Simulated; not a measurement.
# 2H-WS2 4 layers, 2H (AA'): dipole of the cell against applied field, fitted and tested on a withheld row

System: 2H-WS2 4 layers, 2H (AA'), 8 S and 4 W in the cell. Cell as run: a = 3.155, b = 3.155, c = 39.383 Å, angles 90.0, 90.0, 120.0°, 12 atoms. From the study “4-layer 2H-WS2 (2H stacking) in a perpendicular field”.

Method: plane-wave DFT, PBE-D3(BJ), built-in PAW (set soft_1); response to a field along the normal, atoms held; PAW set soft_1. The program's warnings: xc potential rough in thin density. Semilocal functionals give gaps that are too small, and excitons are not included. Spin-orbit coupling is left out, which matters for the bands of elements this heavy.

Results; the value marked ? is withheld:

```tsv
applied field (V/Å)	dipole of the cell (e·Å)
-0.1	-0.0981
0	0.0000
0.1	?
0.2	0.1962
0.3	0.2944
```

Fit the rows given and predict the dipole of the cell at applied field = 0.1 V/Å.

**Law.** In a weak field the induced dipole is proportional to the field, so the points should lie on a straight line whose intercept is the permanent dipole. In symbols, p = c0 + c1 F, with dipole of the cell in e·Å.

**Fit.** Least squares on 4 rows: the means are 0.1 for F and 0.098125 for the value; the sums about the means are Sxx = 0.1 and Sxy = 0.09812. So c1 = Sxy/Sxx = 0.9812 and c0 = 0.098125 − c1 × 0.1 = 5.0000e-6.

```tsv
applied field (V/Å)	computed	fit	computed − fit
-0.1	-0.0981	-0.09811	0.00001
0	0.0000	0.00001	-0.00001
0.2	0.1962	0.19625	-0.00004
0.3	0.2944	0.29436	0.00004
```

The slope, 0.981 e Å²/V, is the response of the cell; times 14.40 eV Å it is a polarisability volume α of 14.1 Å³. Over the cell's area of 8.623 Å², 4πα/A = 20.6 Å, which in a slab model is d (1 − 1/ε).

**Prediction.** At applied field = 0.1 V/Å the law predicts 0.09813 e·Å. The computed value is 0.0981 e·Å, within one unit of its last digit of the prediction. The row lies between fitted rows, so this is an interpolation. The miss is of the size of the rounding of the printed values.

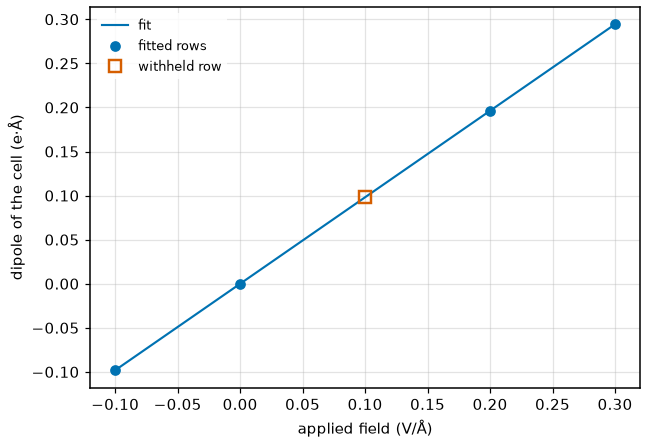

The rows, the fitted law and the withheld row.

Measured cost of this study's runs, whether or not they are used above (PBE-D3(BJ), WS2, 12 atoms, k-mesh 18×18×1, cutoff 420 eV), all on 4 threads of Intel Xeon Platinum 8488C (Sapphire Rapids), shared host:

| run | runs | wall time |
| --- | --- | --- |
| SCF, bands and DOS | 1 | 40 s |
| SCF and bands | 4 | 31 to 33 s each |

[Logs are printed without paths, hosts, clocks, repeated set-up lines and the standing remarks that a program may print on its own settings, such as how far it seeks lower states.]

[Hosts, paths, dates, database ids (printed as entryN), source tags and the programs' standing remarks are cut or masked in the printed files.]

[Maps of the electrostatic potential energy from the program leave out the sawtooth potential of an applied field or a dipole correction, so their vacuum need not be flat; planar profiles and work functions include it.]
